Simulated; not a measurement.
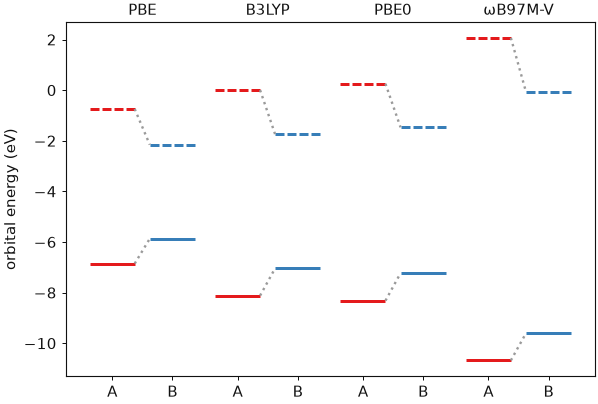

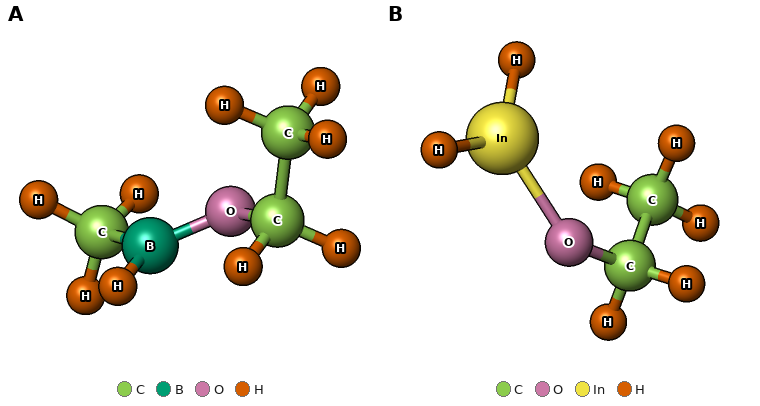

One change: A, C₃H₉BO (SMILES CBOCC), becomes B, C₂H₇InO (SMILES CC[O][InH2]). CH₄B (bound through B) on O is replaced by InH₂. HOMO (solid) and LUMO (dashed) computed in def2-TZVPP at PBE0-D4/def2-TZVP geometries, both minima by their frequencies, gas phase. Empty levels above zero depend strongly on the basis.

**What does the change do to HOMO and LUMO?**

PBE: the HOMO rises by 0.98 eV, the LUMO falls by 1.41 eV, and the separation goes from 6.11 to 3.71 eV. B3LYP: the HOMO rises by 1.08 eV, the LUMO falls by 1.75 eV, and the separation goes from 8.12 to 5.29 eV. PBE0: the HOMO rises by 1.09 eV, the LUMO falls by 1.72 eV, and the separation goes from 8.57 to 5.76 eV. ωB97M-V: the HOMO rises by 1.07 eV, the LUMO falls by 2.12 eV, and the separation goes from 12.74 to 9.55 eV.

**Do the functionals agree on the effect?**

They agree on the direction for both levels; the HOMO shift lies between 0.98 and 1.09 eV and the LUMO shift between −2.12 and −1.41 eV, while the separations themselves differ by up to 6.6 eV between functionals.

Caveats: core potentials past krypton; spin-orbit coupling is left out, and with In it can shift these values; one conformer of each flexible molecule.
